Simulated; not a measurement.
# A series on the Cu3Au structure: TaF3, TaBr3, TaI3: table of relaxed lattice constants and trends in Python

Aim: a table of relaxed lattice constants and trends, for a series on the Cu3Au structure: TaF3, TaBr3, TaI3, run from a script.

Computed with the Python package of the program. Level of theory: DFT PBE, plane waves, PAW.

## (1) Starting point

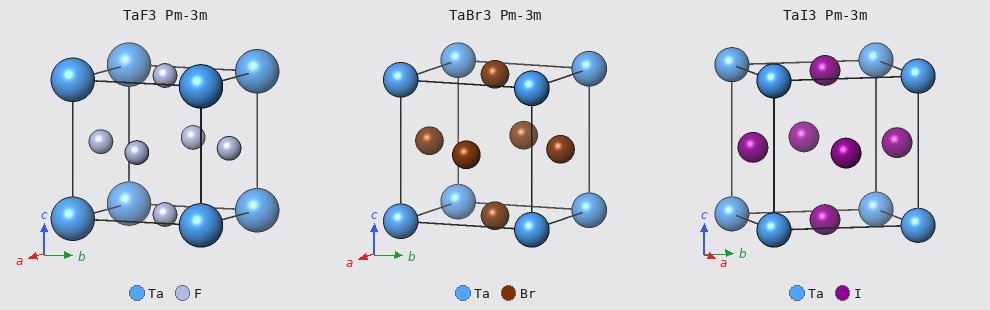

The starting structures, one conventional cell each, each at its own scale.

The script holds or builds the structure itself.

## (2) The script

Input file series_taf3.py:

```python
"""A chemical series on the Cu3Au structure: relaxed cells and their trends."""

import warnings

import dft
import matplotlib.pyplot as plt
import numpy as np
import pandas as pd


def cu3au(a_site, b_site, a):
    return (
        dft.Lattice.cubic(a)
        .space_group(221)
        .atom(a_site, [0, 0, 0])
        .atom(b_site, [0, 0.5, 0.5])
    )


def ground_state(name, crystal, relax=True):
    calc = (
        crystal.calculation()
        .functional("pbe")
        .basis(500)  # plane waves up to this kinetic energy
        .kpoints(spacing=0.3)  # sampling of the Brillouin zone
        .occupations("cold", width=0.1)  # fractional filling near the Fermi level
        .stress()  # GPa
        .band_table()  # levels at the mesh points
    )
    if relax:
        calc = calc.relax(force_tolerance=0.03, cell=True)
    return calc.run()

def bulk_modulus(name, outcome, step=0.02):
    # B = -V dP/dV from the pressures of two uniformly scaled cells, atoms held at their fractions
    pressure = []
    for factor in (1 - step, 1.0, 1 + step):
        cell = dft.Crystal(lattice=dft.Lattice.of(outcome.lattice.cell_ang * factor ** (1 / 3)))
        for site in outcome.report["lattice"]["sites"]:
            cell = cell.atom(site["symbol"], site["position_frac"])
        pressure.append(np.trace(ground_state(name, cell, relax=False).report["stress_gpa"]) / 3)
    slope, bend = (pressure[0] - pressure[2]) / (2 * step), abs(pressure[0] + pressure[2] - 2 * pressure[1])
    # a jump of mesh or basis between the cells shows as a kink: no modulus then
    return float(slope) if bend < 12 * step**2 * abs(slope) + 0.15 and abs(pressure[1]) < 1.5 else float("nan")

def relaxed_twice(name, crystal):
    # the second pass draws mesh and plane waves anew for the relaxed cell
    first = ground_state(name, crystal)
    again = dft.Crystal(lattice=dft.Lattice.of(first.lattice.cell_ang))
    for site in first.report["lattice"]["sites"]:
        again = again.atom(site["symbol"], site["position_frac"])
    return ground_state(name, again)


def volume_per_atom(outcome):
    return abs(np.linalg.det(outcome.lattice.cell_ang)) / len(outcome.lattice.sites)


def main() -> None:
    # the lattice constants below are starting guesses
    warnings.simplefilter("ignore", dft.DeckWarning)

    phases = {}
    phases["TaF3"] = cu3au("Ta", "F", 4.17)
    phases["TaBr3"] = cu3au("Ta", "Br", 5.32)
    phases["TaI3"] = cu3au("Ta", "I", 5.67)

    done = {name: relaxed_twice(name, crystal) for name, crystal in phases.items()}

    rows = [(name, float(np.linalg.norm(o.lattice.cell_ang[0])), volume_per_atom(o), bulk_modulus(name, o)) for name, o in done.items()]
    print(pd.DataFrame(rows, columns=["compound", "a (A)", "V (A^3/atom)", "B (GPa)"]).round(4).to_string(index=False))
    plt.figure(figsize=(4.5, 3))
    plt.bar([row[0] for row in rows], [row[2] for row in rows])
    plt.ylabel("V (A^3/atom)")
    plt.tight_layout()
    plt.savefig("series.png", dpi=100)


if __name__ == "__main__":
    main()
```

## (3) The run

The run is started by

```bash
$ python series_taf3.py
```

Log:

```text
compound  a (A)  V (A^3/atom)  B (GPa)
    TaF3 3.4064        9.8812 178.1211
   TaBr3 4.4883       22.6033  61.8807
    TaI3 4.8751       28.9665  42.1300
```

Wall time 2.4 min (1 thread of Arm Neoverse V1, shared host); peak memory 0.64 GiB.

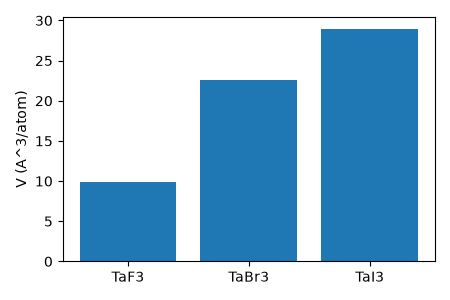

series.png, as the script drew it.

Lines on the test bed's own set-up are left out of the output.

## (4) The runs side by side

The 15 runs, in the order started:

```
run   kind of run           system  energy (eV/atom)  final volume (Å³/atom)  pressure (GPa)  SCF cycles in all  CPU time (s)
  1    relaxation   TaF3 (4 atoms)        -3088.8488                    9.85            0.02                 53            23
  2    relaxation   TaF3 (4 atoms)        -3088.8392                    9.88           -0.04                 18           5.8
  3    relaxation  TaBr3 (4 atoms)        -4569.6379                   22.44           -0.01                 61            28
  4    relaxation  TaBr3 (4 atoms)        -4569.6102                   22.60            0.00                 20           9.5
  5    relaxation   TaI3 (4 atoms)        -8116.5041                   28.80           -0.01                 52            44
  6    relaxation   TaI3 (4 atoms)        -8116.4780                   28.97           -0.03                 19            12
  7  single point   TaF3 (4 atoms)        -3088.8370                    9.68            3.70                  7           1.9
  8  single point   TaF3 (4 atoms)        -3088.8392                    9.88           -0.04                  7           1.8
  9  single point   TaF3 (4 atoms)        -3088.8370                   10.08           -3.42                  6           1.8
 10  single point  TaBr3 (4 atoms)        -4569.6084                   22.15            1.30                  6           2.2
 11  single point  TaBr3 (4 atoms)        -4569.6102                   22.60            0.00                  6           2.2
 12  single point  TaBr3 (4 atoms)        -4569.6085                   23.06           -1.17                  6           2.2
 13  single point   TaI3 (4 atoms)        -8116.4765                   28.39            0.86                  7           3.4
 14  single point   TaI3 (4 atoms)        -8116.4780                   28.97           -0.02                  7           3.3
 15  single point   TaI3 (4 atoms)        -8116.4765                   29.55           -0.82                  7           3.4
```

Energies are free energies F = E - TS of the smeared occupations. Totals carry meaning only in balanced differences at one level of theory.

## (5) The relaxation of run 2, step by step

Relaxation path:

```csv
step,energy from step 1 (eV/cell),largest force component (eV/Å),pressure (GPa),volume (Å³)
1,0.0000,0.0000,0.44,39.42
2,-0.0001,0.0000,-0.04,39.52
3,-0.0001,0.0000,-0.04,39.52
```

Step 1 is the start. Step 3 repeats the geometry before it on a plane-wave basis chosen anew for that cell, so its energy need not be comparable with the rows above.

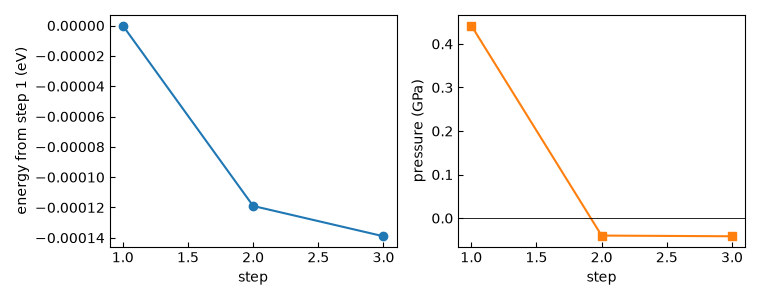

Energy and pressure along the relaxation.

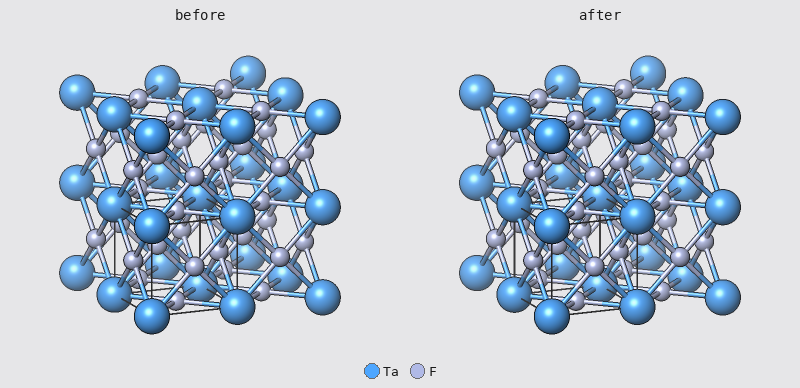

The structure before (left) and after (right) the relaxation, drawn at the same scale. The change is too small to see at this scale.

|  | before | after | change |
| --- | --- | --- | --- |
| a (Å) | 3.403 | 3.406 | +0.1 % |
| b (Å) | 3.403 | 3.406 | +0.1 % |
| c (Å) | 3.403 | 3.406 | +0.1 % |
| volume (Å³/atom) | 9.85 | 9.88 | +0.3 % |
| shortest distance (Å) | 2.406 | 2.409 | +0.1 % |
| space group (0.01 Å) | Pm-3m | Pm-3m | same |

Forces and stress were held to the start's 48 operations: a distortion of lower symmetry was not tested.

## (6) Path of the relaxation of run 5

The steps of the relaxation:

| step | energy from step 1 (eV/cell) | largest force component (eV/Å) | pressure (GPa) | volume (Å³) |
| --- | --- | --- | --- | --- |
| 1 | 0.0000 | 0.0000 | -6.44 | 182.28 |
| 2 | -1.0370 | 0.0000 | -6.46 | 156.90 |
| 3 | -1.8668 | 0.0000 | -4.69 | 134.00 |
| 4 | -2.1811 | 0.0000 | 0.70 | 113.43 |
| 5 | -2.1845 | 0.0000 | -0.20 | 115.73 |
| 6 | -2.1848 | 0.0000 | -0.01 | 115.21 |
| 7 | -2.1841 | 0.0000 | -0.01 | 115.21 |

Step 1 is the start. Step 7 repeats the geometry before it on a plane-wave basis chosen anew for that cell, so its energy need not be comparable with the rows above.

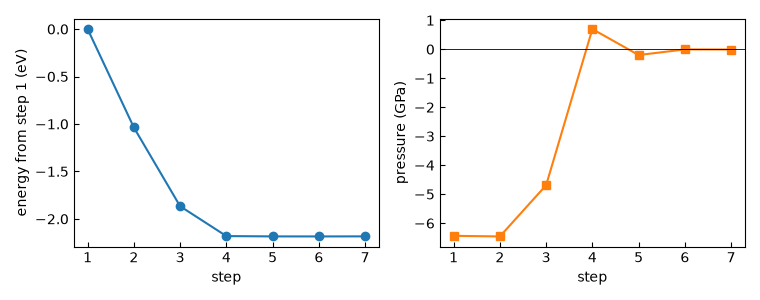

Energy and pressure along the relaxation.

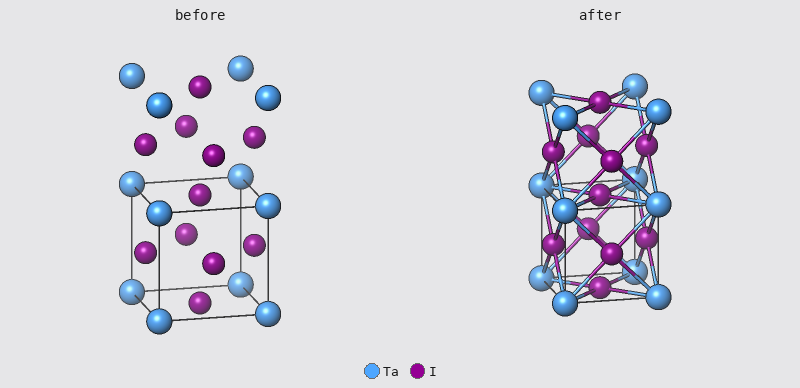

Before and after, at one scale.

|  | before | after | change |
| --- | --- | --- | --- |
| a (Å) | 5.670 | 4.866 | -14.2 % |
| b (Å) | 5.670 | 4.866 | -14.2 % |
| c (Å) | 5.670 | 4.866 | -14.2 % |
| volume (Å³/atom) | 45.57 | 28.80 | -36.8 % |
| shortest distance (Å) | 4.009 | 3.441 | -14.2 % |
| space group (0.01 Å) | Pm-3m | Pm-3m | same |

The run keeps the 48 symmetry operations of the start, so it could not have lowered the symmetry.

## (7) Outcome

| quantity | value |
| --- | --- |
| runs compared | 15 |
| TaF3 (run 1): relaxed volume, space group | 9.85 Å³/atom, Pm-3m |
| TaF3 (run 2): relaxed volume, space group | 9.88 Å³/atom, Pm-3m |
| TaBr3 (run 3): relaxed volume, space group | 22.44 Å³/atom, Pm-3m |
| TaBr3 (run 4): relaxed volume, space group | 22.60 Å³/atom, Pm-3m |
| TaI3 (run 5): relaxed volume, space group | 28.80 Å³/atom, Pm-3m |
| TaI3 (run 6): relaxed volume, space group | 28.97 Å³/atom, Pm-3m |

From smallest to largest: TaF3 (9.88 Å³), TaBr3 (22.60 Å³) and TaI3 (28.97 Å³). The largest is 193 % above the smallest. In run 2, the volume grew by 0.3 % over 1 move, and the space group stayed Pm-3m. In run 5, the volume shrank by 36.8 % over 5 moves, and the space group stayed Pm-3m. What to keep in mind:
- Spin is left out of this run.
- For the metals among these cells the mesh is coarse, so their volumes and pressures are rough.
- The bulk modulus is taken at fixed shape and positions, an upper value where these are free.
- Pressure is positive in compression.
- Spin-orbit coupling, which matters for elements this heavy, is left out.
- The cells are built on a prototype by substitution; a member may or may not take this structure in nature. Whether this is the phase that is stable at ambient conditions was not tested.
